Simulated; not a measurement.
**One shape, several levels: triplet C4H10O3**

Aim: a comparison of 3 runs (UHF/STO-3G, UB3LYP/6-31G*, UCCSD/6-31G*) of triplet C4H10O3. 

The calculation is run with an electronic-structure code.

29 further runs of the same task are left out: 29 set aside as unsound or not needed. Runs told in other sessions of the task aren't counted.

### 1 Starting point

C4H10O3 has 17 atoms, charge 0, and is taken as a triplet. As SMILES of the parent species, `OCCOCCO`. Geometry: relaxed at PBE0-D4/def2-TZVP. This is one conformer, not always the lowest. That shape belongs to the parent species and isn't relaxed for this state.

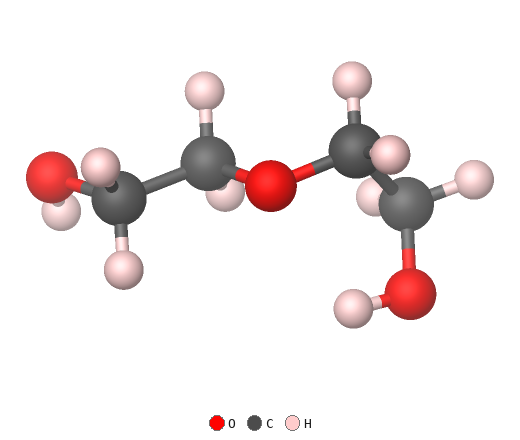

Viewed from a chosen angle; oxygen red, carbon dark grey, hydrogen pink.

### 2 The energy at UHF/STO-3G (run 1)

Contents of run.yaml:

```yaml
crystal:
  periodic: [false, false, false]
  atoms:
    - symbol: O
      position_ang: [-0.476230, -1.058510, -2.460200]
    - symbol: C
      position_ang: [-0.035540, -1.760630, -1.323850]
    - symbol: C
      position_ang: [-0.857350, -1.394850, -0.106970]
    - symbol: O
      position_ang: [-0.853100, 0.000290, 0.117670]
    - symbol: C
      position_ang: [0.308980, 0.484500, 0.744010]
    - symbol: C
      position_ang: [0.107540, 1.958110, 1.030620]
    - symbol: O
      position_ang: [1.226610, 2.518830, 1.676800]
    - symbol: H
      position_ang: [-0.682240, -0.164670, -2.164900]
    - symbol: H
      position_ang: [1.032160, -1.573570, -1.136380]
    - symbol: H
      position_ang: [-0.145970, -2.829020, -1.528730]
    - symbol: H
      position_ang: [-0.496620, -1.932040, 0.781170]
    - symbol: H
      position_ang: [-1.902430, -1.664410, -0.278290]
    - symbol: H
      position_ang: [1.196700, 0.350640, 0.106410]
    - symbol: H
      position_ang: [0.494780, -0.053210, 1.684230]
    - symbol: H
      position_ang: [-0.740520, 2.084200, 1.706230]
    - symbol: H
      position_ang: [-0.134290, 2.483350, 0.097500]
    - symbol: H
      position_ang: [1.957520, 2.550970, 1.054670]
basis:
  gaussian:
    orbitals: STO-3G
hamiltonian:
  xc: hf
magnetization:
  spin_polarized: true
  initial_magnetization: 2
output: {orbitals: {seedname: orbitals}}
accuracy: high
```

The run is started by

```sh
$ dft run run.yaml --threads 1 --pin off --max-ram 3480MiB --events-out events.jsonl --progress --plain --runs-dir runs
```

The log of the run:

```text
Warning: RAYON_NUM_THREADS=1 ignored (pool sized by the plan → 1); use --threads N
Functional definition: HF
  name "HF"
  exchange = exact_x
  correlation = 0
1016 factors; integrals over basis functions are off by at most 4.4e-8 eV
mean field evaluation 1: about -10238.7291 eV, gradient 2.5e1 eV
mean field evaluation 2: about -10239.3655 eV, gradient 2.5e1 eV
mean field evaluation 4: about -10246.4197 eV, gradient 5.5e0 eV
mean field evaluation 8: about -10247.4673 eV, gradient 2.4e-1 eV
mean field evaluation 16: about -10247.4670 eV, gradient 1.8e-8 eV
mean field evaluation 32: about -10241.6630 eV, gradient 1.6e1 eV
mean field evaluation 64: about -10247.1448 eV, gradient 2.2e-1 eV
mean field -10247.46703348 eV, -376.5874674978 hartree, gradient 1.3e-8 eV, S^2 2.010024; 1 other end points of the search recorded, 0 dependent functions left out
reference -10247.46703348 eV, -376.5874674978 hartree; 30, 28 occupied and 15, 17 virtual orbitals, 1016 factors
Total energy: -10247.46703348 eV, -376.5874674978 hartree
```

Wall time 2.5 s (1 thread of Arm Neoverse V1, shared host); peak memory 0.14 GiB.

### 3 The energy at UB3LYP/6-31G(d) (Cartesian functions) (run 2)

Contents of job.yaml:

```yaml
basis:
  gaussian: {orbitals: "6-31G*"}
crystal:
  periodic: [false, false, false]
  atoms:
    - {symbol: O, position_ang: [-0.476230, -1.058510, -2.460200]}
    - {symbol: C, position_ang: [-0.035540, -1.760630, -1.323850]}
    - {symbol: C, position_ang: [-0.857350, -1.394850, -0.106970]}
    - {symbol: O, position_ang: [-0.853100, 0.000290, 0.117670]}
    - {symbol: C, position_ang: [0.308980, 0.484500, 0.744010]}
    - {symbol: C, position_ang: [0.107540, 1.958110, 1.030620]}
    - {symbol: O, position_ang: [1.226610, 2.518830, 1.676800]}
    - {symbol: H, position_ang: [-0.682240, -0.164670, -2.164900]}
    - {symbol: H, position_ang: [1.032160, -1.573570, -1.136380]}
    - {symbol: H, position_ang: [-0.145970, -2.829020, -1.528730]}
    - {symbol: H, position_ang: [-0.496620, -1.932040, 0.781170]}
    - {symbol: H, position_ang: [-1.902430, -1.664410, -0.278290]}
    - {symbol: H, position_ang: [1.196700, 0.350640, 0.106410]}
    - {symbol: H, position_ang: [0.494780, -0.053210, 1.684230]}
    - {symbol: H, position_ang: [-0.740520, 2.084200, 1.706230]}
    - {symbol: H, position_ang: [-0.134290, 2.483350, 0.097500]}
    - {symbol: H, position_ang: [1.957520, 2.550970, 1.054670]}
magnetization: {spin_polarized: true, initial_magnetization: 2}
hamiltonian: {xc: {name: B3LYP}}
accuracy: high
output: {orbitals: {seedname: orbitals}}
```

The run is started by

```sh
$ dft run job.yaml --threads 1 --pin off --max-ram 3480MiB --events-out events.jsonl --progress --plain --runs-dir runs
```

The log of the run:

```text
Warning: RAYON_NUM_THREADS=1 ignored (pool sized by the plan → 1); use --threads N
Functional definition: B3LYP
  name "B3LYP"
  parameter a0 = 0.2
  parameter ax = 0.72
  parameter ac = 0.81
  exchange = (1 - a0 - ax)*slater_x + ax*b88_x + a0*exact_x
  correlation = (1 - ac)*vwn_rpa_c + ac*lyp_c
3025 factors; integrals over basis functions are off by at most 1.6e-8 eV
mean field evaluation 1: about -10433.6914 eV, gradient 4.8e1 eV
mean field evaluation 2: about -10413.6518 eV, gradient 8.0e1 eV
mean field evaluation 4: about -10442.8757 eV, gradient 6.2e0 eV
mean field evaluation 8: about -10443.1040 eV, gradient 1.3e0 eV
mean field evaluation 16: about -10443.5184 eV, gradient 1.7e-1 eV
mean field evaluation 32: about -10443.3853 eV, gradient 8.0e-1 eV
mean field evaluation 64: about -10443.5967 eV, gradient 1.4e-3 eV
mean field -10443.59667959 eV, -383.7950990509 hartree, gradient 2.2e-8 eV, S^2 2.003811; 12 other end points of the search recorded, 0 dependent functions left out
reference -10443.59672304 eV, -383.7951006477 hartree; 30, 28 occupied and 95, 97 virtual orbitals, 3025 factors
Total energy: -10443.59672304 eV, -383.7951006477 hartree
```

It took 1.9 min on 1 thread of Arm Neoverse V1, shared host; peak memory 0.8 GiB.

### 4 The energy at UCCSD/6-31G(d) (spherical functions) (run 3)

Edit job.yaml of step 3 so:

```diff
@@ -1,3 +1 @@
-basis:
-  gaussian: {orbitals: "6-31G*"}
 crystal:
@@ -22,5 +20,13 @@
     - {symbol: H, position_ang: [1.957520, 2.550970, 1.054670]}
-magnetization: {spin_polarized: true, initial_magnetization: 2}
-hamiltonian: {xc: {name: B3LYP}}
+basis:
+  gaussian:
+    orbitals: 6-31G_st_-spherical.json
+scf:
+  omitted_lower_state_checks: [cluster_reference, increment]
+magnetization:
+  spin_polarized: true
+  initial_magnetization: 2
 accuracy: high
-output: {orbitals: {seedname: orbitals}}
+correlation:
+  method: ccsd
+  frozen_orbitals: {C: 1, H: 0, O: 1}
```

The basis set 6-31G* is read from a file made from the Basis Set Exchange's data (not shown).

The run is started by

```sh
$ dft run job.yaml --threads 1 --pin off --max-ram 3480MiB --events-out events.jsonl --progress --plain --runs-dir runs
```

The log of the run (excerpt; [...] marks lines left out):

```text
Warning: RAYON_NUM_THREADS=1 ignored (pool sized by the plan → 1); use --threads N
Functional definition: HF
  name "HF"
[...]
2973 factors; integrals over basis functions are off by at most 1.8e-8 eV
[...]
mean field -10382.93759462 eV, -381.5659187945 hartree, gradient 1.6e-8 eV, S^2 2.009298; 9 other end points of the search recorded, 0 dependent functions left out
7 core orbitals not correlated: weight in the atoms' cores, before any rotation towards them, 1.000 or more for the frozen orbitals, at most 0.000 for the correlated occupied ones
reference -10382.93759462 eV, -381.5659187945 hartree; 23, 21 occupied and 88, 90 virtual orbitals, 2973 factors
second order -27.35851819 eV of doubles, -0.00000000 eV of singles
cycle   1  -28.29582955 eV  change   -9.4e-1 eV  update   1.3e-1
[...]
cycle  36  -29.31862948 eV  change   -2.0e-9 eV  update   4.1e-9
Total energy: -10412.25622410 eV, -382.6433585550 hartree
Checks for a lower state left out: cluster_reference, increment
```

Wall time 10 min (1 thread of Arm Neoverse V1, shared host); peak memory 3 GiB.

### 5 The series

```csv
run,level,Cartesian functions,frozen core orbitals,energy (Eh),⟨S²⟩,wall time
1,UHF/STO-3G,no,–,-376.587467,2.010,2.5 s
2,UB3LYP/6-31G* (Cartesian functions),yes,–,-383.795101,2.004,1.9 min
3,UCCSD/6-31G* (spherical functions),no,7,-382.643359,2.009,10 min
```

### 6 What came out

```
                                          quantity          value
                               run 3: total energy  -382.64336 Eh
run 3: correlation energy (7 core orbitals frozen)    -1077.4 mEh
          run 3: ⟨S²⟩ of the reference determinant          2.009
                              run 3: T1 diagnostic          0.024
```

**Reading.** In run 1 the basis is minimal, so the values are rough. All runs together took 12 min, the longest 10 min.
